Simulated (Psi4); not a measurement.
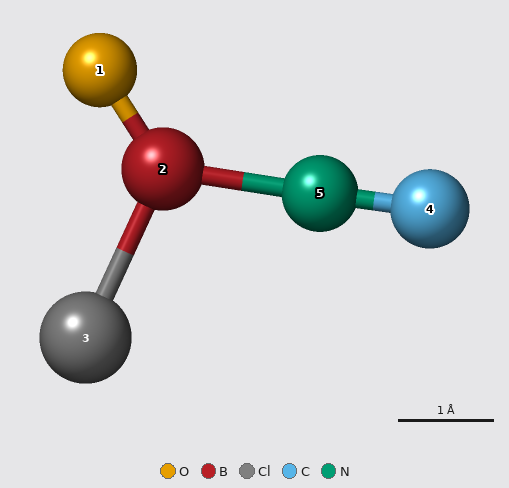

Figure 1. The input geometry (ball-and-stick view, seen on its broad side; atoms are numbered from 1 in the order of the input).

## Interaction calculation of CBClNO (charge −1) (part 1 of 2)

CBClNO, charge −1, computed with HF/def2-TZVP, RHF (Psi4 1.11).

The geometry comes from this level: GFN2-xTB.

## Output
```
Psi4 1.11 release

  //>>>>>>>>>>>>>>>>>>>>>>>>>>>>>>>>>>>//
  //   ManyBody Setup: N-Body Levels 2 //
  //<<<<<<<<<<<<<<<<<<<<<<<<<<<<<<<<<<<//

    Model chemistry "(auto)" (§A):          3
        Number of 1-body computations:      2 (nocp: 0, cp: 2, vmfc_compute: 0)
        Number of 2-body computations:      1 (nocp: 0, cp: 1, vmfc_compute: 0)

    -----------------------------------------------------------------------
                               Psi4 1.11 release

    h
    h
    h

    -----------------------------------------------------------------------

    Memory:     1.5 GiB
    Threads:    1
                ecpint, einsums, f̶o̶r̶t̶e̶, gauxc, gcp, g̶d̶m̶a̶, geometric, g̶p̶u̶_̶d̶f̶c̶c̶,
                i̶n̶t̶e̶g̶r̶a̶t̶o̶r̶x̶x̶, i̶p̶i̶, libefp, m̶d̶i̶, m̶p̶2̶d̶, m̶r̶c̶c̶, ooo,
                o̶p̶e̶n̶f̶e̶r̶m̶i̶o̶n̶p̶s̶i̶4̶, pcmsolver, p̶s̶i̶4̶f̶o̶c̶k̶c̶i̶, p̶s̶i̶x̶a̶s̶,
                p̶y̶e̶i̶n̶s̶u̶m̶s̶, r̶e̶s̶p̶, s̶i̶m̶i̶n̶t̶, s̶n̶s̶m̶p̶2̶,
                v̶2̶r̶d̶m̶_̶c̶a̶s̶s̶c̶f̶

   => Loading Basis Set <=

    Name: DEF2-TZVP
    Role: ORBITAL
    Keyword: BASIS

         ---------------------------------------------------------
                                   SCF
                              RHF Reference
                        1 Threads,   1525 MiB Core
         ---------------------------------------------------------

  ==> Geometry <==

    Molecular point group: c1
    Full point group: C1

    Geometry (in Bohr), charge = -1, multiplicity = 1:

       Center              X                  Y                   Z               Mass
    ------------   -----------------  -----------------  -----------------  -----------------
      Gh(O)          -0.035545748420     2.849706997190     1.740683425943    15.994914619570
      Gh(B)          -0.371387875436     0.920617876539     0.469955990140    11.009305360000
      Gh(CL)         -3.660002662526     0.011224973185    -0.944881959990    34.968852682000
         C            3.037148931575    -2.956627701369    -1.029995224681    12.000000000000
         N            1.620062207355    -1.373774201424    -0.419481405329    14.003074004430

  Running in c1 symmetry.

  Rotational constants: A =      0.19185  B =      0.08965  C =      0.06110 [cm^-1]
  Rotational constants: A =   5751.63247  B =   2687.63350  C =   1831.70984 [MHz]
  Nuclear repulsion =   19.000271183081477

  Charge       = -1
  Multiplicity = 1
  Electrons    = 14
  Nalpha       = 7
  Nbeta        = 7

  ==> Algorithm <==

  SCF Algorithm Type is DF.
  DIIS enabled.
  MOM disabled.
  Fractional occupation disabled.
  Guess Type is SAD.
  Energy threshold   = 1.00e-06
  Density threshold  = 1.00e-06
  Integral threshold = 1.00e-12

  ==> Primary Basis <==

  Basis Set: DEF2-TZVP
    Blend: DEF2-TZVP
    Number of shells: 57
    Number of basis functions: 161
    Number of Cartesian functions: 186
    Spherical Harmonics?: true
    Max angular momentum: 3

   => Loading Basis Set <=

    Name: (DEF2-TZVP AUX)
    Role: JKFIT
    Keyword: DF_BASIS_SCF

  ==> Integral Setup <==

  DFHelper Memory: AOs need 0.087 GiB; user supplied 1.118 GiB.
  SCF_SUBTYPE=INCORE selected. In-core MEM_DF algorithm will be used.
  Using in-core AOs.

  ==> MemDFJK: Density-Fitted J/K Matrices <==

    J tasked:                   Yes
    K tasked:                   Yes
    wK tasked:                   No
    Memory [MiB]:              1144
    Algorithm:                 Core
    Schwarz Cutoff:           1E-12
    Mask sparsity (%):       3.6881
    Fitting Condition:        1E-10

   => Auxiliary Basis Set <=

  Basis Set: (DEF2-TZVP AUX)
    Blend: DEF2-UNIVERSAL-JKFIT
    Number of shells: 138
    Number of basis functions: 432
    Number of Cartesian functions: 519
    Spherical Harmonics?: true
    Max angular momentum: 4

  Minimum eigenvalue in the overlap matrix is 2.3684304864E-04.
  Reciprocal condition number of the overlap matrix is 3.8820328594E-05.
    Using symmetric orthogonalization.

  ==> Pre-Iterations <==

  SCF Guess: Superposition of Atomic Densities via on-the-fly atomic UHF (no occupation information).

   -------------------------
    Irrep   Nso     Nmo
   -------------------------
     A        161     161
   -------------------------
    Total     161     161
   -------------------------

  ==> Iterations <==

                           Total Energy        Delta E     RMS |[F,P]|

   @DF-RHF iter SAD:   -91.22639457700613   -9.12264e+01   0.00000e+00
   @DF-RHF iter   1:   -92.25945798047793   -1.03306e+00   2.50886e-03 DIIS/ADIIS
   @DF-RHF iter   2:   -92.31267181617166   -5.32138e-02   1.71807e-03 DIIS/ADIIS
   @DF-RHF iter   3:   -92.34286330929392   -3.01915e-02   2.69726e-04 DIIS/ADIIS
   @DF-RHF iter   4:   -92.34374590872419   -8.82599e-04   6.53945e-05 DIIS
   @DF-RHF iter   5:   -92.34381571389520   -6.98052e-05   1.05345e-05 DIIS
   @DF-RHF iter   6:   -92.34381895334884   -3.23945e-06   2.81808e-06 DIIS
   @DF-RHF iter   7:   -92.34381926353792   -3.10189e-07   5.65753e-07 DIIS
  Energy and wave function converged.

  ==> Post-Iterations <==

    Orbital Energies [Eh]
    ---------------------

    Doubly Occupied:

       1A    -15.279809     2A    -10.960404     3A     -0.923272
       4A     -0.335916     5A     -0.190856     6A     -0.190765
       7A     -0.189227

    Virtual:

       8A      0.231322     9A      0.282096    10A      0.311133
      11A      0.345662    12A      0.423623    13A      0.426226
      14A      0.435875    15A      0.476225    16A      0.480662
      17A      0.484371    18A      0.518377    19A      0.536806
      20A      0.603777    21A      0.626090    22A      0.629237
      23A      0.689225    24A      0.696396    25A      0.722017
      26A      0.819011    27A      0.828946    28A      0.876452
      29A      0.918017    30A      0.934736    31A      0.955457
      32A      0.980952    33A      0.983963    34A      1.056665
      35A      1.057080    36A      1.082216    37A      1.127897
      38A      1.132294    39A      1.216620    40A      1.295556
      41A      1.335006    42A      1.347913    43A      1.376161
      44A      1.391549    45A      1.431966    46A      1.471419
      47A      1.489188    48A      1.517002    49A      1.530107
      50A      1.546479    51A      1.666648    52A      1.705905
      53A      1.738954    54A      1.768628    55A      1.789609
      56A      1.835266    57A      1.921597    58A      1.953858
      59A      1.975247    60A      2.004522    61A      2.054110
      62A      2.081143    63A      2.116134    64A      2.120328
      65A      2.257270    66A      2.324968    67A      2.490932
      68A      2.557974    69A      2.623873    70A      2.625750
      71A      2.673437    72A      2.703376    73A      2.737701
      74A      2.782418    75A      2.838721    76A      2.858036
      77A      2.898925    78A      2.950914    79A      3.029334
      80A      3.065090    81A      3.126436    82A      3.139249
      83A      3.192502    84A      3.256102    85A      3.256169
      86A      3.320546    87A      3.348804    88A      3.349222
      89A      3.373765    90A      3.402666    91A      3.432278
      92A      3.451669    93A      3.495650    94A      3.542581
      95A      3.635436    96A      3.635635    97A      3.692457
      98A      3.728714    99A      3.747013   100A      3.801108
     101A      3.830557   102A      3.882713   103A      3.955176
     104A      4.000784   105A      4.043107   106A      4.196861
     107A      4.269853   108A      4.313672   109A      4.383935
     110A      4.513010   111A      4.603927   112A      4.624944
     113A      4.627787   114A      4.686462   115A      4.765699
     116A      5.237745   117A      5.240450   118A      5.304633
     119A      5.305459   120A      5.360779   121A      5.406421
     122A      5.449154   123A      5.618979   124A      5.677854
     125A      5.684486   126A      5.803778   127A      5.855547
     128A      6.238443   129A      6.333163   130A      6.506970
     131A      6.579856   132A      6.650320   133A      6.664438
     134A      6.904044   135A      7.040645   136A      7.127953
     137A      7.289047   138A      7.445944   139A      7.764188
     140A      8.352770   141A      9.107104   142A      9.223840
     143A      9.660921   144A      9.685318   145A      9.793828
     146A     10.038075   147A     10.147063   148A     10.953189
     149A     11.259703   150A     11.311452   151A     11.686469
     152A     19.219161   153A     23.397065   154A     34.102864
     155A     43.587374   156A     44.363564   157A     49.258986
     158A     49.313625   159A     49.750074   160A    126.504139
     161A    158.135657

    Final Occupation by Irrep:
              A
    DOCC [     7 ]
    NA   [     7 ]
    NB   [     7 ]

  @DF-RHF Final Energy:   -92.34381926353792

   => Energetics <=

    Nuclear Repulsion Energy =             19.0002711830814768
    One-Electron Energy =                -166.5475948580358931
    Two-Electron Energy =                  55.2035044114164890
    Total Energy =                        -92.3438192635379238

Computation Completed

Properties will be evaluated at   0.000000,   0.000000,   0.000000 [a0]

Properties computed using the SCF density matrix

 Multipole Moments:

 ------------------------------------------------------------------------------------
     Multipole            Electronic (a.u.)      Nuclear  (a.u.)        Total (a.u.)
 ------------------------------------------------------------------------------------

 L = 1.  Multiply by 2.5417464519 to convert [e a0] to [Debye]
 Dipole X            :        -31.9175774           29.5633290           -2.3542483
 Dipole Y            :         29.5496875          -27.3561856            2.1935019
 Dipole Z            :          9.8521178           -9.1163412            0.7357766
 Magnitude           :                                                    3.3008034

 ------------------------------------------------------------------------------------

	total time  =          2 seconds =       0.03 minutes

    Psi4 run time: 0:00:01.43

    -----------------------------------------------------------------------
                               Psi4 1.11 release

    h
    h
    h

    -----------------------------------------------------------------------

    Memory:     1.5 GiB
    Threads:    1
                ecpint, einsums, f̶o̶r̶t̶e̶, gauxc, gcp, g̶d̶m̶a̶, geometric, g̶p̶u̶_̶d̶f̶c̶c̶,
                i̶n̶t̶e̶g̶r̶a̶t̶o̶r̶x̶x̶, i̶p̶i̶, libefp, m̶d̶i̶, m̶p̶2̶d̶, m̶r̶c̶c̶, ooo,
                o̶p̶e̶n̶f̶e̶r̶m̶i̶o̶n̶p̶s̶i̶4̶, pcmsolver, p̶s̶i̶4̶f̶o̶c̶k̶c̶i̶, p̶s̶i̶x̶a̶s̶,
                p̶y̶e̶i̶n̶s̶u̶m̶s̶, r̶e̶s̶p̶, s̶i̶m̶i̶n̶t̶, s̶n̶s̶m̶p̶2̶,
                v̶2̶r̶d̶m̶_̶c̶a̶s̶s̶c̶f̶

  ==> Geometry <==

    Molecular point group: c1
    Full point group: C1

    Geometry (in Bohr), charge = 0, multiplicity = 1:
```

Timing: the Psi4 run behind this (5 atoms in its input) took 6.9 s (wall time) on one thread of Intel Xeon at 2.6 GHz (Ice Lake). The host was shared with other jobs, which can slow a run.
